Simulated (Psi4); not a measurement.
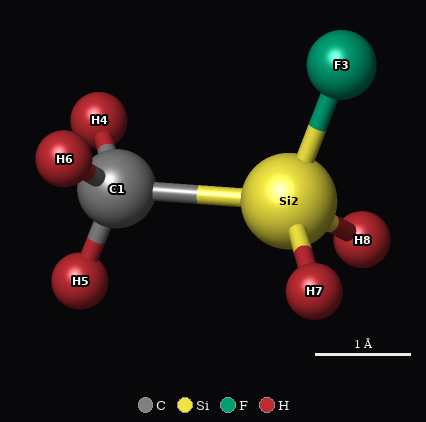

The structure (ball-and-stick view, seen at a tilt; atoms are numbered from 1 in the order of the input). Bond lengths as drawn: C–H 1.09 Å, C–Si 1.85 Å, F–Si 1.60 Å and H–Si 1.48 Å.

CH5FSi (charge −1): single-point calculation

The run: single-point calculation of CH5FSi, charge −1, multiplicity 2. Method and program: DSD-PBEP86/6-311+G**, UKS (Psi4 1.11).

The geometry is that of the parent species in another charge or spin state. The geometry comes from this level: PBE0-D4/def2-TZVP.

Input (run.py)
```python
import psi4

psi4.set_memory('1600 MB')
psi4.set_num_threads(1)
psi4.set_output_file('output.dat', False)

mol = psi4.geometry("""
-1 2
C     -0.98530320     1.32337521    -0.82581032
Si     0.84735319    -1.21320417     0.74681976
F      3.67835190    -1.22756609    -0.33788303
H     -1.06278197     1.02517642    -2.86690350
H     -2.92283940     1.34775267    -0.10676953
H     -0.14588686     3.17530681    -0.46940797
H      1.01799546    -0.79519675     3.51621340
H     -0.25265638    -3.74392540     0.23810549
units bohr
symmetry c1
no_reorient
no_com
""")

psi4.set_options({
    'basis': '6-311+G**',
    'reference': 'uks',
    'puream': True,
    'e_convergence': 1e-09,
    'd_convergence': 1e-08,
    'scf_type': 'pk',
    'dft_radial_points': 99,
    'dft_spherical_points': 590,
    'num_frozen_docc': 7,
    'maxiter': 100,
})

energy_value, wavefunction = psi4.energy("dsd-pbep86", return_wfn=True)
print('E =', round(energy_value, 9))
```

Command:
```bash
python run.py
```

The program's output
```
Psi4 1.11 release

   => Loading Basis Set <=

    Name: 6-311+G**
    Role: ORBITAL
    Keyword: BASIS

         ---------------------------------------------------------
                                   SCF
                              UKS Reference
                        1 Threads,   1525 MiB Core
         ---------------------------------------------------------

  ==> Geometry <==

    Molecular point group: c1
    Full point group: C1

    Geometry (in Bohr), charge = -1, multiplicity = 2:

       Center              X                  Y                   Z               Mass
    ------------   -----------------  -----------------  -----------------  -----------------
         C           -0.985303200000     1.323375210000    -0.825810320000    12.000000000000
         SI           0.847353190000    -1.213204170000     0.746819760000    27.976926534650
         F            3.678351900000    -1.227566090000    -0.337883030000    18.998403162730
         H           -1.062781970000     1.025176420000    -2.866903500000     1.007825032230
         H           -2.922839400000     1.347752670000    -0.106769530000     1.007825032230
         H           -0.145886860000     3.175306810000    -0.469407970000     1.007825032230
         H            1.017995460000    -0.795196750000     3.516213400000     1.007825032230
         H           -0.252656380000    -3.743925400000     0.238105490000     1.007825032230

  Running in c1 symmetry.

  Rotational constants: A =      0.66359  B =      0.15402  C =      0.13407 [cm^-1]
  Rotational constants: A =  19893.89955  B =   4617.51956  C =   4019.17264 [MHz]
  Nuclear repulsion =  115.959115480258006

  Charge       = -1
  Multiplicity = 2
  Electrons    = 35
  Nalpha       = 18
  Nbeta        = 17

  ==> Algorithm <==

  SCF Algorithm Type is PK.
  DIIS enabled.
  MOM disabled.
  Fractional occupation disabled.
  Guess Type is SAD.
  Energy threshold   = 1.00e-09
  Density threshold  = 1.00e-08
  Integral threshold = 1.00e-12

  ==> Primary Basis <==

  Basis Set: 6-311+G**
    Blend: 6-311+G**
    Number of shells: 54
    Number of basis functions: 104
    Number of Cartesian functions: 107
    Spherical Harmonics?: true
    Max angular momentum: 2

  ==> DFT Potential <==

   => LibXC <=

    Version 7.1.2

   => Composite Functional: DSD-PBEP86 <=

    DSD-PBEP86 SCS Double Hybrid XC Functional (not dispersion corrected)

    Deriv               =              1
    GGA                 =           TRUE
    Meta                =          FALSE

    Exchange Hybrid     =           TRUE
    MP2 Hybrid          =           TRUE

   => Exchange Functionals <=

    0.2800     XC_GGA_X_PBE

   => Exact (HF) Exchange <=

    0.7200               HF

   => Correlation Functionals <=

    0.4400     XC_GGA_C_P86

   => MP2 Correlation <=

    MP2 SCS Hybrid      =           TRUE
    MP2 OS Alpha        =       0.510000
    MP2 SS Alpha        =       0.360000

   => LibXC Density Thresholds  <==

    XC_GGA_C_P86:  1.00E-15
    XC_GGA_X_PBE:  1.00E-15

   => Molecular Quadrature <=

    Radial Scheme          =       TREUTLER
    Pruning Scheme         =           NONE
    Nuclear Scheme         =       TREUTLER

    Blocking Scheme        =         OCTREE
    BS radius alpha        =              1
    Pruning alpha          =              1
    Radial Points          =             99
    Spherical Points       =            590
    Total Points           =         447828
    Total Blocks           =           3235
    Max Points             =            256
    Max Functions          =            104
    Weights Tolerance      =       1.00E-15

  ==> Integral Setup <==

  Using in-core PK algorithm.
   Calculation information:
      Number of atoms:                   8
      Number of AO shells:              54
      Number of primitives:             93
      Number of atomic orbitals:       107
      Number of basis functions:       104

      Integral cutoff                 1.00e-12
      Number of threads:                 1

  Performing in-core PK
  Using 29817060 doubles for integral storage.
  We computed 1020104 shell quartets total.
  Whereas there are 1103355 unique shell quartets.

  ==> DiskJK: Disk-Based J/K Matrices <==

    J tasked:                  Yes
    K tasked:                  Yes
    wK tasked:                  No
    Memory [MiB]:              892
    Schwarz Cutoff:          1E-12

  Cached 20.0% of DFT collocation blocks in 0.205 [GiB].

  Minimum eigenvalue in the overlap matrix is 9.4090607553E-04.
  Reciprocal condition number of the overlap matrix is 1.1974665958E-04.
    Using symmetric orthogonalization.

  ==> Pre-Iterations <==

  SCF Guess: Superposition of Atomic Densities via on-the-fly atomic UHF (no occupation information).

   -------------------------
    Irrep   Nso     Nmo
   -------------------------
     A        104     104
   -------------------------
    Total     104     104
   -------------------------

  ==> Iterations <==

                        Total Energy        Delta E     RMS |[F,P]|

   @UKS iter SAD:  -429.06532598672396   -4.29065e+02   0.00000e+00
   @UKS iter   1:  -429.47564026897589   -4.10314e-01   6.26917e-03 DIIS/ADIIS
   @UKS iter   2:  -429.59516496809113   -1.19525e-01   5.08871e-03 DIIS/ADIIS
   @UKS iter   3:  -429.71013967984067   -1.14975e-01   5.84127e-04 DIIS/ADIIS
   @UKS iter   4:  -429.71547674648434   -5.33707e-03   3.18310e-04 DIIS/ADIIS
   @UKS iter   5:  -429.71899501960684   -3.51827e-03   1.56067e-04 DIIS/ADIIS
   @UKS iter   6:  -429.72183215754160   -2.83714e-03   1.19196e-04 DIIS/ADIIS
   @UKS iter   7:  -429.72404543527790   -2.21328e-03   1.00673e-04 DIIS/ADIIS
   @UKS iter   8:  -429.72671544659909   -2.67001e-03   8.90599e-05 DIIS
   @UKS iter   9:  -429.73010779186870   -3.39235e-03   6.84313e-05 DIIS
   @UKS iter  10:  -429.72975779411490    3.49998e-04   8.38864e-05 DIIS
   @UKS iter  11:  -429.73187714210758   -2.11935e-03   7.45137e-05 DIIS
   @UKS iter  12:  -429.73199992643339   -1.22784e-04   3.23832e-05 DIIS
   @UKS iter  13:  -429.73210111226251   -1.01186e-04   2.01642e-05 DIIS
   @UKS iter  14:  -429.73212022448831   -1.91122e-05   4.59514e-06 DIIS
   @UKS iter  15:  -429.73212419206067   -3.96757e-06   2.94420e-06 DIIS
   @UKS iter  16:  -429.73212567385593   -1.48180e-06   2.47555e-06 DIIS
   @UKS iter  17:  -429.73212672773252   -1.05388e-06   1.81571e-06 DIIS
   @UKS iter  18:  -429.73212710763210   -3.79900e-07   1.08350e-06 DIIS
   @UKS iter  19:  -429.73212717514087   -6.75088e-08   2.35484e-07 DIIS
   @UKS iter  20:  -429.73212718345280   -8.31193e-09   1.23459e-07 DIIS
   @UKS iter  21:  -429.73212717918324    4.26957e-09   4.03630e-08 DIIS
   @UKS iter  22:  -429.73212717931841   -1.35174e-10   1.38280e-08 DIIS
   @UKS iter  23:  -429.73212717933575   -1.73372e-11   5.80958e-09 DIIS
  Energy and wave function converged.

  ==> Post-Iterations <==

   Electrons on quadrature grid:
      Nalpha   =   18.0000020931 ; deviation = 2.093e-06
      Nbeta    =   17.0000000412 ; deviation = 4.122e-08
      Ntotal   =   35.0000021343 ; deviation = 2.134e-06

   @Spin Contamination Metric:   3.497135513E-04
   @S^2 Expected:                7.500000000E-01
   @S^2 Observed:                7.503497136E-01
   @S   Expected:                5.000000000E-01
   @S   Observed:                5.000000000E-01

    Orbital Energies [Eh]
    ---------------------

    Alpha Occupied:

       1A    -67.729503     2A    -25.581918     3A    -10.692126
       4A     -5.717979     5A     -3.911229     6A     -3.908354
       7A     -3.908017     8A     -1.316438     9A     -0.730109
      10A     -0.552195    11A     -0.458980    12A     -0.458380
      13A     -0.423137    14A     -0.370784    15A     -0.358604
      16A     -0.285899    17A     -0.275305    18A      0.059331

    Alpha Virtual:

      19A      0.149826    20A      0.157316    21A      0.158471
      22A      0.196175    23A      0.212979    24A      0.215203
      25A      0.258122    26A      0.280917    27A      0.284464
      28A      0.302801    29A      0.347528    30A      0.347824
      31A      0.358345    32A      0.442713    33A      0.448114
      34A      0.461239    35A      0.481298    36A      0.483484
      37A      0.509926    38A      0.539584    39A      0.589217
      40A      0.598306    41A      0.618747    42A      0.679942
      43A      0.681718    44A      0.719171    45A      0.792728
      46A      0.879857    47A      0.897533    48A      0.907630
      49A      0.931256    50A      0.985964    51A      1.121229
      52A      1.121477    53A      1.166342    54A      1.236951
      55A      1.380027    56A      1.394026    57A      1.491796
      58A      1.515278    59A      1.568178    60A      1.586490
      61A      1.682176    62A      1.692856    63A      1.734242
      64A      1.765151    65A      1.809440    66A      1.863652
      67A      1.886070    68A      1.894903    69A      1.937706
      70A      2.009797    71A      2.076588    72A      2.078373
      73A      2.272582    74A      2.344483    75A      2.382867
      76A      2.420710    77A      2.526603    78A      2.547744
      79A      2.805124    80A      2.864772    81A      2.869520
      82A      2.871400    83A      2.902148    84A      3.007426
      85A      3.012515    86A      3.170020    87A      3.615450
      88A      4.142239    89A      4.152335    90A      4.201164
      91A      4.203747    92A      4.263760    93A      4.269487
      94A      4.592215    95A      6.165705    96A      6.875298
      97A      6.878950    98A      6.920334    99A     12.124920
     100A     12.165279   101A     12.181129   102A     24.846143
     103A     68.230713   104A    143.110536

    Beta Occupied:

       1A    -67.729275     2A    -25.581608     3A    -10.690341
       4A     -5.717655     5A     -3.911098     6A     -3.908221
       7A     -3.907278     8A     -1.315730     9A     -0.726495
      10A     -0.550225    11A     -0.458037    12A     -0.457225
      13A     -0.421087    14A     -0.369680    15A     -0.356958
      16A     -0.285748    17A     -0.272902

    Beta Virtual:

      18A      0.155053    19A      0.161142    20A      0.168665
      21A      0.172715    22A      0.214323    23A      0.224398
      24A      0.226615    25A      0.260652    26A      0.290427
      27A      0.292403    28A      0.304997    29A      0.350103
      30A      0.352834    31A      0.364040    32A      0.446180
      33A      0.449977    34A      0.467025    35A      0.482143
      36A      0.485513    37A      0.512112    38A      0.542222
      39A      0.590488    40A      0.599778    41A      0.620943
      42A      0.681435    43A      0.684544    44A      0.721081
      45A      0.794603    46A      0.881907    47A      0.899911
      48A      0.908731    49A      0.932618    50A      0.988307
      51A      1.121931    52A      1.124494    53A      1.167725
      54A      1.237700    55A      1.381037    56A      1.394913
      57A      1.492319    58A      1.515883    59A      1.570423
      60A      1.586465    61A      1.682888    62A      1.693204
      63A      1.734665    64A      1.765513    65A      1.809760
      66A      1.864848    67A      1.886941    68A      1.895504
      69A      1.937925    70A      2.010798    71A      2.077088
      72A      2.078849    73A      2.272906    74A      2.345188
      75A      2.383813    76A      2.420839    77A      2.527616
      78A      2.548685    79A      2.806361    80A      2.865128
      81A      2.870009    82A      2.872084    83A      2.903099
      84A      3.007337    85A      3.012577    86A      3.170830
      87A      3.616197    88A      4.143106    89A      4.153149
      90A      4.201656    91A      4.204318    92A      4.264049
      93A      4.270189    94A      4.592681    95A      6.166316
      96A      6.875437    97A      6.879849    98A      6.920581
      99A     12.125049   100A     12.165908   101A     12.181352
     102A     24.848015   103A     68.230911   104A    143.110743

    Final Occupation by Irrep:
              A
    DOCC [    17 ]
    SOCC [     1 ]
    NA   [    18 ]
    NB   [    17 ]

  @UKS Final Energy:  -429.73212717933575

   => Energetics <=

    Nuclear Repulsion Energy =            115.9591154802580064
    One-Electron Energy =                -830.2423527550927247
    Two-Electron Energy =                 295.5953332205519928
    DFT Exchange-Correlation Energy =     -11.0442231250530192
    Empirical Dispersion Energy =           0.0000000000000000
    VV10 Nonlocal Energy =                  0.0000000000000000
    Total Energy =                       -429.7321271793357482

  UHF NO Occupations:
  HONO-2 :   16  A 1.9999561
  HONO-1 :   17  A 1.9999318
  HONO-0 :   18  A 1.0000000
  LUNO+0 :   19  A 0.0000682
  LUNO+1 :   20  A 0.0000439
  LUNO+2 :   21  A 0.0000310
  LUNO+3 :   22  A 0.0000199

Computation Completed

Properties will be evaluated at   0.000000,   0.000000,   0.000000 [a0]

Properties computed using the SCF density matrix

 Multipole Moments:

 ------------------------------------------------------------------------------------
     Multipole            Electronic (a.u.)      Nuclear  (a.u.)        Total (a.u.)
 ------------------------------------------------------------------------------------

 L = 1.  Multiply by 2.5417464519 to convert [e a0] to [Debye]
 Dipole X            :        -34.2790667           35.6901234            1.4110567
 Dipole Y            :         18.8183674          -19.0835882           -0.2652208
 Dipole Z            :         -3.0639583            2.7709053           -0.2930530
 Magnitude           :                                                    1.4653679

 ------------------------------------------------------------------------------------

	total time  =         85 seconds =       1.42 minutes

   => Loading Basis Set <=

    Name: (6-311+G** AUX)
    Role: RIFIT
    Keyword: DF_BASIS_MP2

	 --------------------------------------------------------
	                          DF-MP2
	      2nd-Order Density-Fitted Moller-Plesset Theory
	              UMP2 Wavefunction,   1 Threads

	 --------------------------------------------------------

	 --------------------------------------------------------
	                 NBF =   104, NAUX =   509
	 --------------------------------------------------------
	   CLASS    FOCC     OCC    AOCC    AVIR     VIR    FVIR
	   ALPHA       7      18      11      86      86       0
	    BETA       7      17      10      87      87       0
	 --------------------------------------------------------

	-----------------------------------------------------------
	 ==================> DF-MP2 Energies <====================
	-----------------------------------------------------------
	 Reference Energy          =    -429.7321271793357482 [Eh]
	 Singles Energy            =      -0.0000000000000000 [Eh]
	 Same-Spin Energy          =      -0.1258520677567323 [Eh]
	 Opposite-Spin Energy      =      -0.4053114983730646 [Eh]
	 Correlation Energy        =      -0.5311635661297969 [Eh]
	 Total Energy              =    -430.2632907454655538 [Eh]
	-----------------------------------------------------------
	 ================> DF-SCS-MP2 Energies <==================
	-----------------------------------------------------------
	 SCS Same-Spin Scale       =       0.3600000000000000 [-]
	 SCS Opposite-Spin Scale   =       0.5100000000000000 [-]
	 SCS Same-Spin Energy      =      -0.0453067443924236 [Eh]
	 SCS Opposite-Spin Energy  =      -0.2067088641702630 [Eh]
	 SCS Correlation Energy    =      -0.5283244872999217 [Eh]
	 SCS Total Energy          =    -430.2604516666356744 [Eh]
	-----------------------------------------------------------

    DSD-PBEP86 Energy Summary
    -------------------------
    DFT Reference Energy                  =  -429.7321271793357482
    Scaled MP2 Correlation                =    -0.2520156085626866
    @Final double-hybrid DFT total energy =  -429.9841427878984632

	total time  =          1 seconds =       0.02 minutes
```

Standard output
```
E = -429.984142788
```

Summary

- outcome: converged
- total energy: −429.984143 hartree
- SCF energy: −429.732127 hartree
- basis functions: 104
- ⟨S²⟩: 0.750
- hardware: 1 thread of Intel Xeon @ 2.50GHz (Skylake/Cascade Lake), 12 GiB of memory available, shared host
- wall time: 87 s
- peak memory: 0.68 GiB

Remarks

Further notes kept with the run: unbound anion.
